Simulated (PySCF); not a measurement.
**Geometry relaxation, with input and output: HF**

System: HF.
Method: PBE0-D3(BJ)/def2-SVP geometry optimisation, gas phase (PySCF 2.14.0).

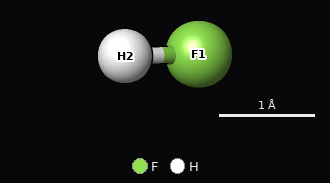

Fig. 1: The starting structure (ball-and-stick view, seen at a tilt; atoms are numbered from 1 in the order of the input). Bond lengths as drawn: F–H 0.93 Å.

## Summary

| quantity | value |
| --- | --- |
| outcome | converged |
| total energy | −100.258479 hartree |
| dipole moment | 1.86 D |
| point group | C*v |
| hardware | 1 CPU thread, shared host |
| wall time | 2.7 s |
| peak memory | 0.22 GiB |

## Input
```
{"job": {"xc": "PBE0", "basis": "def2-SVP", "d3": "d3bj", "grid": 1, "kind": "geom"}, "charge": 0, "multiplicity": 1}
F      0.467565    -0.002812    -0.002937
H     -0.464808     0.004081    -0.011212
```

The first line tells a small driver script what to run in PySCF; the rest is the geometry in Å.

Launched with:
```bash
OMP_NUM_THREADS=1 python <driver script> task.json out
```

## Output
```
step   0  E = -100.25826449  max force = 0.013737
step   1  E = -100.25847595  max force = 0.001191
step   2  E = -100.25847900  max force = 0.000116
optimisation converged
```

## Trajectory as extended XYZ (Å, eV, eV/Å), 3 frames, from step=0 to step=2
```
2
Properties=species:S:1:pos:R:3:forces:R:3 step=0 energy=-2728.16634
F     0.4676   -0.0028   -0.0029   -0.7064   0.0046  -0.0056
H    -0.4648    0.0041   -0.0112    0.7064  -0.0046   0.0056
2
Properties=species:S:1:pos:R:3:forces:R:3 step=1 energy=-2728.17209
F     0.4426   -0.0811    0.0920    0.0613  -0.0126   0.0069
H    -0.4399    0.0824   -0.1061   -0.0613   0.0126  -0.0069
2
Properties=species:S:1:pos:R:3:forces:R:3 step=2 energy=-2728.17217
F     0.4437   -0.0818    0.0892   -0.0004  -0.0007  -0.0060
H    -0.4409    0.0831   -0.1034    0.0004   0.0007   0.0060
```

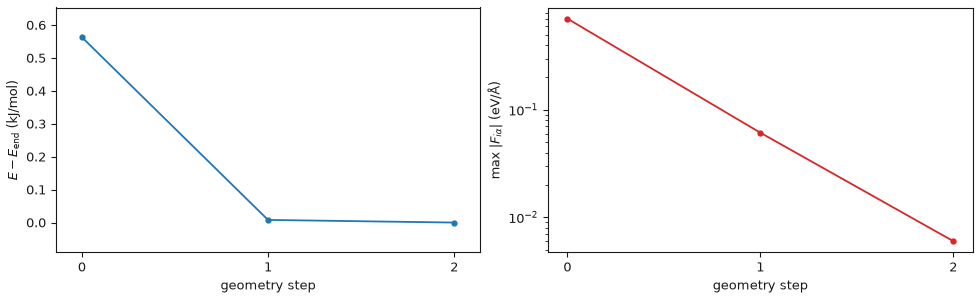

Fig. 2: Progress of the relaxation, step by step (steps are counted from 0). The largest moves after the best rigid fit, 0.006 Å, are those of F1 and H2. By element the largest moves are F 0.006 Å, H 0.006 Å. Among the contacts that change: F1–H2 0.932 → 0.920 Å. Over 2 geometry steps the energy falls by 0.56 kJ/mol. Largest force component: 0.71 eV/Å at the start, 0.006 eV/Å at the end. (Atoms are counted from 1 in the order of the input.)
